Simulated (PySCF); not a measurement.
System: C$_{3}$H$_{3}$F$_{3}$GeO.

```xyz
11

F     0.4724    2.2741   -0.0216
C     0.6377    0.9457    0.0188
C    -0.2945   -0.0114   -0.0210
C    -1.7868    0.0906   -0.1162
F    -2.3855   -0.4994    0.9444
F    -2.2509   -0.5378   -1.2210
O     0.3076   -1.2342    0.0434
Ge    2.0097   -0.4535    0.1337
H    -2.1130    1.1424   -0.1555
H     2.7811   -0.8844   -1.0856
H     2.6278   -0.8294    1.4546
```

Geometry: GFN2-xTB.

The calculation used PBE0/def2-SVPD, SCF density, gas phase in PySCF 2.14.0.

### What can the converged electron density and electron localisation function tell about the bonding?

C–C (1.34 Å): ρ is about 2.3 e/Å³ halfway; the ELF peaks at about 0.90 between the atoms; a multiple bond.
C–F (1.34 Å): ρ at the midpoint is about 2.3 e/Å³; the ELF peaks at about 0.85 between the atoms: a shared but strongly polarised pair.
C–O (1.36 Å): ρ at the midpoint is about 2.3 e/Å³, with its minimum of 2 e/Å³ about 0.5 Å from C; the ELF peaks at about 0.90 between the atoms, as expected for a polar covalent bond.
Ge–O (1.87 Å): ρ is about 0.81 e/Å³ halfway; the ELF peaks at about 0.85 in the valence shell of O, 0.6 Å from its nucleus, and is about 0.35 at the midpoint.

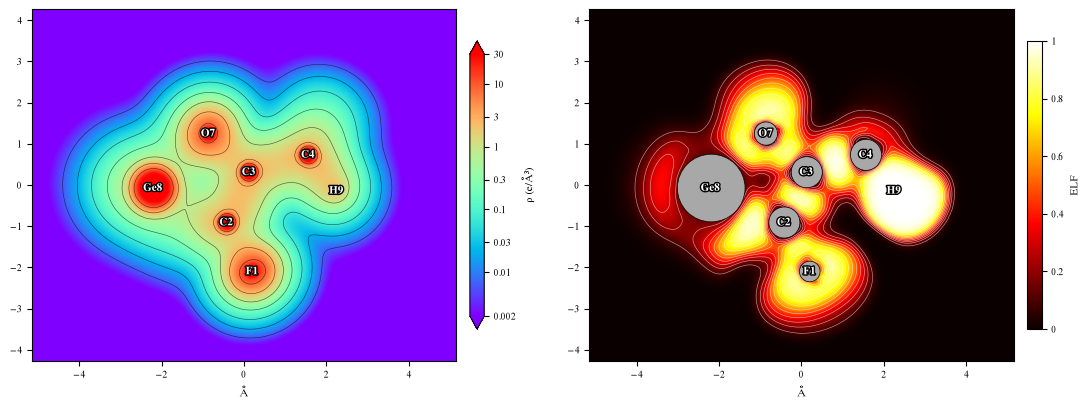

Computed electron density and electron localisation function on the plane of atoms C4, C3 and O7, in this order. Grey discs cover the atomic cores in the ELF map. 

The TDDFT PBE0/def2-SVPD run behind this (11 atoms in its input) took 1.9 min (wall time) on one thread of Intel Xeon at 2.5 GHz, with a peak memory of 0.9 GiB. The host was shared, so the time is rough.
